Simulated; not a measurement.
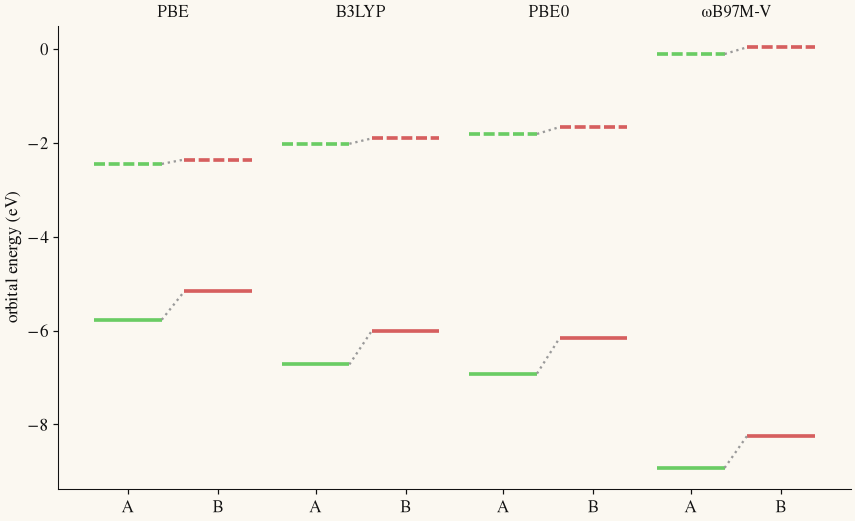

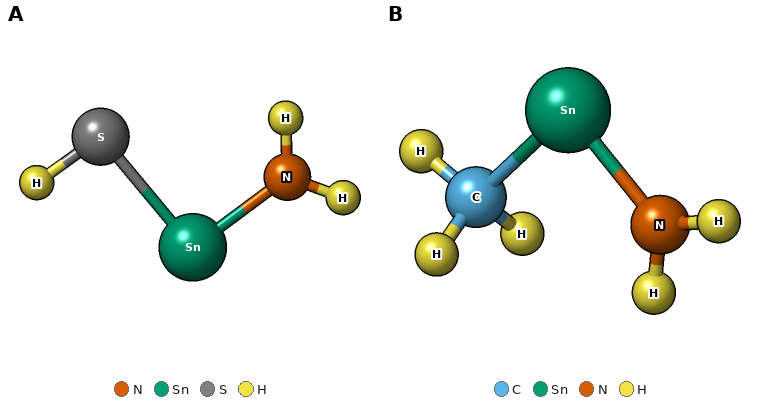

One change: A, SnNH₃S (SMILES [NH2][Sn][SH]), becomes B, CH₅NSn (SMILES [CH3][Sn][NH2]). SH on Sn is replaced by CH₃. HOMO (solid) and LUMO (dashed) computed in def2-TZVPP at PBE0-D4/def2-TZVP geometries, both minima by their frequencies, gas phase. Empty levels above zero depend strongly on the basis.

What does the change do to HOMO and LUMO?

PBE: the HOMO rises by 0.60 eV, the LUMO rises by 0.09 eV, and the separation goes from 3.32 to 2.81 eV. B3LYP: the HOMO rises by 0.72 eV, the LUMO rises by 0.11 eV, and the separation goes from 4.70 to 4.10 eV. PBE0: the HOMO rises by 0.76 eV, the LUMO rises by 0.15 eV, and the separation goes from 5.10 to 4.50 eV. ωB97M-V: the HOMO rises by 0.68 eV, the LUMO rises by 0.14 eV, and the separation goes from 8.82 to 8.28 eV.

Do the functionals agree on the effect?

They agree on the direction for both levels; the HOMO shift lies between 0.60 and 0.76 eV and the LUMO shift between 0.09 and 0.15 eV, while the separations themselves differ by up to 5.5 eV between functionals.

Known limits of this run: core potentials past krypton; spin-orbit coupling is left out, and with Sn it can shift these values.
